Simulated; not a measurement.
Input file:

```
crystal:
  periodic: [false, false, false]
  atoms:
    - { symbol: F, position_ang: [-0.882, -0.7864, 1.3189] }
    - { symbol: C, position_ang: [-0.3533, 0.1893, 0.5308] }
    - { symbol: C, position_ang: [0.3174, -0.1198, -0.5675] }
    - { symbol: F, position_ang: [0.5747, -1.4011, -0.9193] }
    - { symbol: F, position_ang: [0.913, 0.8499, -1.3118] }
    - { symbol: H, position_ang: [-0.5277, 1.2041, 0.9028] }
basis:
  gaussian: { orbitals: def2-SVP }
hamiltonian:
  xc: pbe
relax:
  f_tol: 0.02
  max_steps: 50
output:
  orbitals: {}
```

Run with:

```sh
dft run input.yaml --threads 1 --pin off --max-ram 2048MiB --backend cpu --events-out ev --progress --plain --runs-dir out
```

The fields are those of the relaxed geometry.

Level of theory: RKS PBE/def2-SVP.

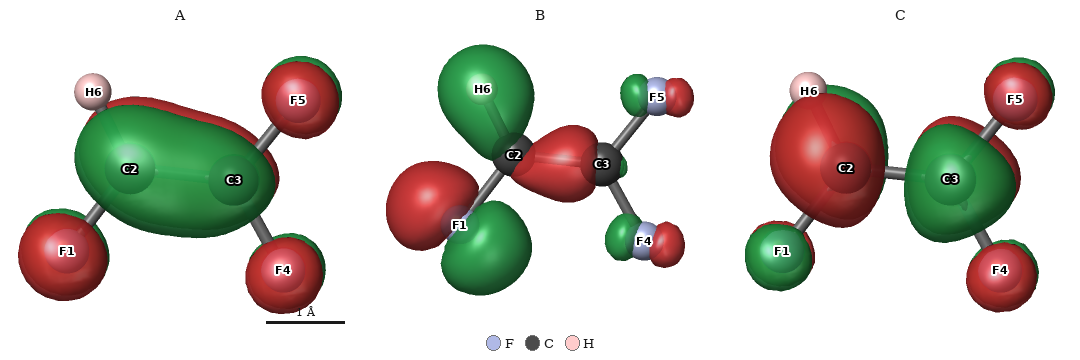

C₂HF₃. Three frontier orbitals at ±0.15 Å⁻³ᐟ² (green and red are the two phases), in no order.

### Which picture is the HOMO−1, the HOMO and the LUMO?

B is the HOMO−1 (−9.07 eV). Its weight (Hirshfeld) is mainly on F1 (about 65 %), C2 (about 15 %), H6 (about 10 %) and C3 (about 5 %); it is symmetric in the molecular plane (an in-plane orbital: σ, lone-pair or in-plane π type). A is the HOMO (−5.91 eV). It lies mainly on C2 (about 35 %), C3 (about 25 %), F1 (about 15 %), F5 (about 10 %) and F4 (about 10 %); it changes sign across the molecular plane (π type); π-bonding across C2–C3; π-antibonding (a node) across F1–C2, C3–F4 and C3–F5. C is the LUMO (−0.41 eV). It lies mainly on C3 (about 35 %), C2 (about 35 %), F4 (about 10 %), F5 (about 10 %) and F1 (about 5 %); it changes sign across the molecular plane (π type); π-antibonding (a node) across C2–C3.

### What is the HOMO–LUMO gap?

5.50 eV between the orbital energies.

Timing: the PBE/def2-SVP relaxation behind this (6 atoms in its input) took 6.4 s on one thread of Intel Xeon Platinum 8581C (Emerald Rapids), with a peak memory of 0.14 GiB. The host was shared, so the time is rough. The program was a development build.
